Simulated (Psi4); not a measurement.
# Single-point calculation, with input and output: BH3O3

BH3O3, multiplicity 3, computed with SVWN5/def2-SVPD, UKS (Psi4 1.11).

The run did not end well. The geometry is that of the parent species in another charge or spin state. The geometry comes from this level: PBE0-D4/def2-TZVP.

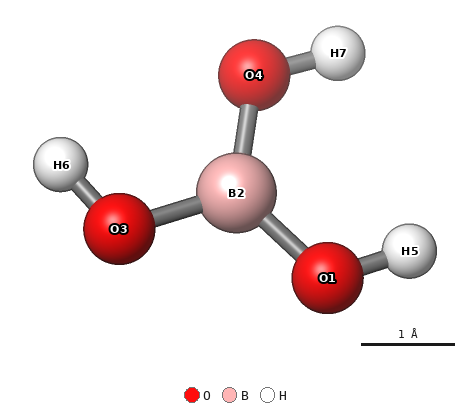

The input geometry (ball-and-stick view, seen at a tilt; atoms are numbered from 1 in the order of the input).

The input (job.py)
```python
import psi4

psi4.set_memory('1600 MB')
psi4.set_num_threads(1)
psi4.set_output_file('psi4.out', False)

m = psi4.geometry("""
0 3
O
B 1 1.366865
O 2 1.360023 1 116.47113
O 2 1.376375 3 118.30087 1 179.99789
H 1 0.956717 2 115.34077 3 179.99968
H 3 0.959016 2 111.64042 1 -179.99161
H 4 0.957258 2 115.83222 3 -179.99357
symmetry c1
""")

psi4.set_options({
    'basis': 'def2-SVPD',
    'reference': 'uks',
    'puream': True,
    'e_convergence': 1e-09,
    'd_convergence': 1e-06,
    'scf_type': 'pk',
    'dft_radial_points': 99,
    'dft_spherical_points': 590,
    'maxiter': 150,
    'level_shift': 0.3,
    'level_shift_cutoff': 1e-09,
})

result, w = psi4.energy("scf", dft_functional={"name": "SVWN5", "x_functionals": {"LDA_X": {}}, "c_functionals": {"LDA_C_VWN": {}}}, molecule=m, return_wfn=True)
psi4.oeprop(w, "MULLIKEN_CHARGES", "WIBERG_LOWDIN_INDICES", "LOWDIN_CHARGES", title="SCF")
print(f'total energy {result:.8f} hartree = {result * 27.211386:.5f} eV')
```

Run as:
```bash
python job.py
```

Log
```
Psi4 1.11 release

   => Loading Basis Set <=

    Name: DEF2-SVPD
    Role: ORBITAL
    Keyword: BASIS

         ---------------------------------------------------------
                                   SCF
                              UKS Reference
                        1 Threads,   1525 MiB Core
         ---------------------------------------------------------

  ==> Geometry <==

    Molecular point group: c1
    Full point group: C1

    Geometry (in Angstrom), charge = 0, multiplicity = 3:

       Center              X                  Y                   Z               Mass
    ------------   -----------------  -----------------  -----------------  -----------------
         O            0.000015981714    -0.003445541814    -1.377341447844    15.994914619570
         B            0.000015981714    -0.003445541814    -0.010476447844    11.009305360000
         O            0.000015981714    -1.220882474650     0.595749479591    15.994914619570
         O           -0.000028646678     1.120864410936     0.783460116864    15.994914619570
         H            0.000011152542     0.861214450694    -1.786817351191     1.007825032230
         H           -0.000114551884    -1.140121879040     1.551358917287     1.007825032230
         H           -0.000123821364     1.958588428988     0.320252453841     1.007825032230

  Running in c1 symmetry.

  Rotational constants: A =      0.33827  B =      0.32662  C =      0.16617 [cm^-1]
  Rotational constants: A =  10141.16905  B =   9791.92070  C =   4981.74264 [MHz]
  Nuclear repulsion =  116.229649465467347

  Charge       = 0
  Multiplicity = 3
  Electrons    = 32
  Nalpha       = 17
  Nbeta        = 15

  ==> Algorithm <==

  SCF Algorithm Type is PK.
  DIIS enabled.
  MOM disabled.
  Fractional occupation disabled.
  Guess Type is SAD.
  Energy threshold   = 1.00e-09
  Density threshold  = 1.00e-06
  Integral threshold = 1.00e-12

  ==> Primary Basis <==

  Basis Set: DEF2-SVPD
    Blend: DEF2-SVPD
    Number of shells: 47
    Number of basis functions: 113
    Number of Cartesian functions: 121
    Spherical Harmonics?: true
    Max angular momentum: 2

  ==> DFT Potential <==

   => LibXC <=

    Version 7.1.2

   => Composite Functional: SVWN5 <=

    Slater exchange
    Vosko, Wilk & Nusair (VWN5)

    Deriv               =              1
    GGA                 =          FALSE
    Meta                =          FALSE

    Exchange Hybrid     =          FALSE
    MP2 Hybrid          =          FALSE

   => Exchange Functionals <=

    1.0000         XC_LDA_X

   => Correlation Functionals <=

    1.0000     XC_LDA_C_VWN

   => LibXC Density Thresholds  <==

    XC_LDA_C_VWN:  1.00E-15
    XC_LDA_X:  1.00E-15

   => Molecular Quadrature <=

    Radial Scheme          =       TREUTLER
    Pruning Scheme         =           NONE
    Nuclear Scheme         =       TREUTLER

    Blocking Scheme        =         OCTREE
    BS radius alpha        =              1
    Pruning alpha          =              1
    Radial Points          =             99
    Spherical Points       =            590
    Total Points           =         392820
    Total Blocks           =           2829
    Max Points             =            256
    Max Functions          =            112
    Weights Tolerance      =       1.00E-15

  ==> Integral Setup <==

  Using in-core PK algorithm.
   Calculation information:
      Number of atoms:                   7
      Number of AO shells:              47
      Number of primitives:             77
      Number of atomic orbitals:       121
      Number of basis functions:       113

      Integral cutoff                 1.00e-12
      Number of threads:                 1

  Performing in-core PK
  Using 41492922 doubles for integral storage.
  We computed 630743 shell quartets total.
  Whereas there are 636756 unique shell quartets.

  ==> DiskJK: Disk-Based J/K Matrices <==

    J tasked:                  Yes
    K tasked:                   No
    wK tasked:                  No
    Memory [MiB]:             1029
    Schwarz Cutoff:          1E-12

  Cached 33.3% of DFT collocation blocks in 0.097 [GiB].

  Minimum eigenvalue in the overlap matrix is 2.6911401042E-04.
  Reciprocal condition number of the overlap matrix is 3.0496832417E-05.
    Using symmetric orthogonalization.

  ==> Pre-Iterations <==

  SCF Guess: Superposition of Atomic Densities via on-the-fly atomic UHF (no occupation information).

   -------------------------
    Irrep   Nso     Nmo
   -------------------------
     A        113     113
   -------------------------
    Total     113     113
   -------------------------

  ==> Iterations <==

                        Total Energy        Delta E     RMS |[F,P]|

   @UKS iter SAD:  -249.94932123063478   -2.49949e+02   0.00000e+00
   @UKS iter   1:  -249.64887554762191    3.00446e-01   9.18471e-03 ADIIS/DIIS/SHIFT
   @UKS iter   2:  -249.59519735045728    5.36782e-02   1.05945e-02 ADIIS/DIIS/SHIFT
   @UKS iter   3:  -250.06454283204334   -4.69345e-01   2.88314e-03 ADIIS/DIIS/SHIFT
   @UKS iter   4:  -250.10788557204936   -4.33427e-02   8.19679e-04 ADIIS/DIIS/SHIFT
   @UKS iter   5:  -250.11273061856107   -4.84505e-03   2.41992e-04 ADIIS/DIIS/SHIFT
   @UKS iter   6:  -250.11368695026704   -9.56332e-04   1.06157e-04 ADIIS/DIIS/SHIFT
   @UKS iter   7:  -250.11424046980272   -5.53520e-04   8.86827e-05 DIIS/SHIFT
   @UKS iter   8:  -250.11462550622613   -3.85036e-04   8.50039e-05 DIIS/SHIFT
   @UKS iter   9:  -250.11492333279205   -2.97827e-04   7.09753e-05 DIIS/SHIFT
[... 131 lines of further cycles ...]
   @UKS iter 141:  -250.17859702661644    1.93593e-08   4.35229e-06 DIIS/SHIFT
   @UKS iter 142:  -250.17859705663213   -3.00157e-08   4.10116e-06 DIIS/SHIFT
   @UKS iter 143:  -250.17859695917610    9.74560e-08   5.95662e-06 DIIS/SHIFT
   @UKS iter 144:  -250.17859684082006    1.18356e-07   7.47511e-06 DIIS/SHIFT
   @UKS iter 145:  -250.17859666637483    1.74445e-07   9.19035e-06 DIIS/SHIFT
   @UKS iter 146:  -250.17859671984579   -5.34710e-08   8.43086e-06 DIIS/SHIFT
   @UKS iter 147:  -250.17859670813888    1.17069e-08   8.45362e-06 DIIS/SHIFT
   @UKS iter 148:  -250.17859669881432    9.32457e-09   8.48378e-06 DIIS/SHIFT
   @UKS iter 149:  -250.17859674858278   -4.97685e-08   7.92531e-06 DIIS/SHIFT
   @UKS iter 150:  -250.17859685635526   -1.07772e-07   6.71531e-06 DIIS/SHIFT

PsiException: Could not converge SCF iterations in 150 iterations.

  Failed to converge.
```

Standard output
```
psi4.driver.p4util.exceptions.SCFConvergenceError: Could not converge SCF iterations in 150 iterations.
```

Outcome

```json
{"quantity": "outcome", "value": "not converged"}
{"quantity": "hardware", "value": "1 thread of Intel Xeon (Granite Rapids), 32 GiB of memory available, shared host"}
{"quantity": "wall time", "value": "3 min"}
{"quantity": "peak memory", "value": "0.64 GiB"}
```

The run did not converge: “psi4.driver.p4util.exceptions.SCFConvergenceError: Could not converge SCF iterations in 150 iterations.” Its last values are not results. Further notes kept with the run: occupations held by overlap or a lasting level shift; may not be the lowest state.
